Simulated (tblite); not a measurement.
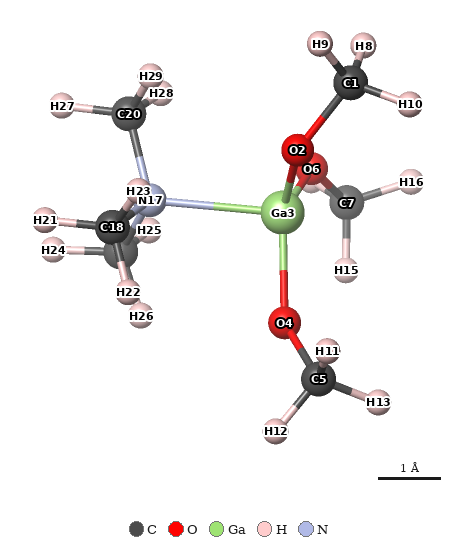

Figure 1. The structure as given in the input (ball-and-stick view, seen at a tilt; atoms are numbered from 1 in the order of the input). Sticks mark near contacts. Bond lengths as drawn: C–H 1.09 to 1.10 Å, C–N 1.46 Å, C–O 1.41 Å, Ga–N 2.16 Å and Ga–O 1.78 Å.

# C6H18GaNO3: frequency calculation

- system: C6H18GaNO3, SMILES C[O][Ga-]([O]C)([O]C)[N+](C)(C)C
- method: GFN2-xTB harmonic vibrations, gas phase (tblite 0.8.0)

**Log**
```
mode    cm-1     km/mol
  1      22.7      6.02
  2      35.2      4.45
  3      43.6      3.41
  4      55.9      1.79
  5      57.9      2.09
  6      58.5      1.65
  7      70.3      0.66
  8      74.0      1.09
  9      81.1      0.31
 10     100.4      0.52
 11     105.6      4.20
 12     109.6      5.31
 13     168.0      0.47
 14     170.4      0.12
 15     177.9      0.07
 16     220.9     78.75
 17     222.6     14.58
 18     239.0     26.09
 19     247.7     27.37
 20     272.0      0.44
 21     272.5      0.24
 22     364.2      2.35
 23     424.1     13.90
 24     425.0      4.33
 25     434.0     77.40
 26     437.4     82.98
 27     481.2     33.49
 28     882.9     48.47
 29    1022.1      0.02
 30    1038.7     11.23
 31    1039.2     11.76
 32    1052.6    197.85
 33    1055.0    190.85
 34    1069.3    107.19
 35    1086.5      5.06
 36    1086.7      5.67
 37    1132.4      1.15
 38    1132.7      1.24
 39    1133.8      2.27
 40    1139.9      7.11
 41    1140.9     11.22
 42    1143.4     13.12
 43    1223.2      4.38
 44    1259.4      1.17
 45    1259.8      1.16
 46    1400.9      1.92
 47    1401.4      1.68
 48    1410.8      3.95
 49    1412.4      3.86
 50    1413.4      4.88
 51    1422.7      1.70
 52    1450.2      0.01
 53    1465.1      2.90
 54    1465.3      2.69
 55    1471.4      8.74
 56    1471.5      8.81
 57    1480.8      2.13
 58    1482.8      3.80
 59    1484.1      4.32
 60    1487.5     24.61
 61    1488.4      0.78
 62    1489.2      1.87
 63    1491.4      4.77
 64    2906.2     58.01
 65    2908.0     59.72
 66    2914.3     54.44
 67    2921.5     52.74
 68    2922.3     53.62
 69    2923.2     23.34
 70    2923.5     38.75
 71    2924.6     10.30
 72    2929.7    135.48
 73    2937.3     46.57
 74    2938.3     44.67
 75    2941.0     44.41
 76    3009.7      0.69
 77    3013.1      5.41
 78    3014.2      2.88
 79    3015.5     11.39
 80    3019.1     18.80
 81    3020.4     18.27
ZPE 625.893  H(298)-E 679.523  G(298)-E 505.411 kJ/mol  S 583.97 J/(mol K)
```

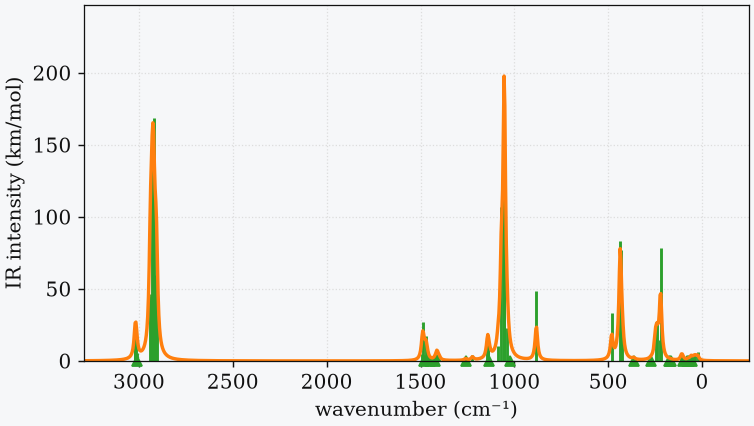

Figure 2. Harmonic infrared spectrum, unscaled: sticks (degenerate modes added up, dark ones marked on the axis) with a Lorentzian envelope of 16 cm⁻¹ full width, scaled to the tallest stick. 81 modes from 23 to 3020 cm⁻¹, none imaginary. The strongest line is at 1053 cm⁻¹ (198 km/mol).

This output came from the following input.

**The input**
```
{"job": {"kind": "ir", "xc": "GFN2-xTB", "basis": "xTB"}, "charge": 0, "multiplicity": 1}
C     -0.508857     2.804021    -0.745799
O      0.088349     1.892471     0.150708
Ga    -0.064310     0.129693     0.364054
O      1.408321    -0.875998     0.439905
C      2.738402    -0.722496     0.000090
O     -1.561261    -0.633694    -0.233352
C     -1.827698    -1.879574    -0.838336
H     -1.516550     2.496017    -1.034187
H     -0.566350     3.775075    -0.242013
H      0.097382     2.913319    -1.650140
H      3.021473     0.327397    -0.108262
H      3.395098    -1.188853     0.743371
H      2.885329    -1.225430    -0.960719
H     -2.693943    -2.328128    -0.338869
H     -0.983131    -2.568378    -0.760714
H     -2.068877    -1.737452    -1.896465
N     -0.481114     0.122542     2.482245
C      0.596524     0.810585     3.179363
C     -0.563576    -1.260863     2.929944
C     -1.745620     0.803056     2.724972
H      0.405773     0.856128     4.257828
H      1.531566     0.283167     2.996527
H      0.690381     1.818652     2.777097
H     -0.735909    -1.318050     4.010792
H     -1.378719    -1.756395     2.403841
H      0.365024    -1.770682     2.675004
H     -2.010136     0.781859     3.788645
H     -2.527665     0.319095     2.140433
H     -1.661266     1.836085     2.390337
```

The first line tells a small driver script what to run in tblite; the rest is the geometry in Å.

Launched with:
```bash
OMP_NUM_THREADS=1 python <driver script> task.json out
```

**Key numbers**

```csv
quantity,value
outcome,converged
total energy,−1045.4927 eV
zero-point energy,149.5920 kcal/mol
hardware,"1 CPU thread, shared host"
wall time,1.3 s
peak memory,0.7 GiB
```

Hardware: one thread of AMD EPYC 9R45. The machine was shared with other jobs.
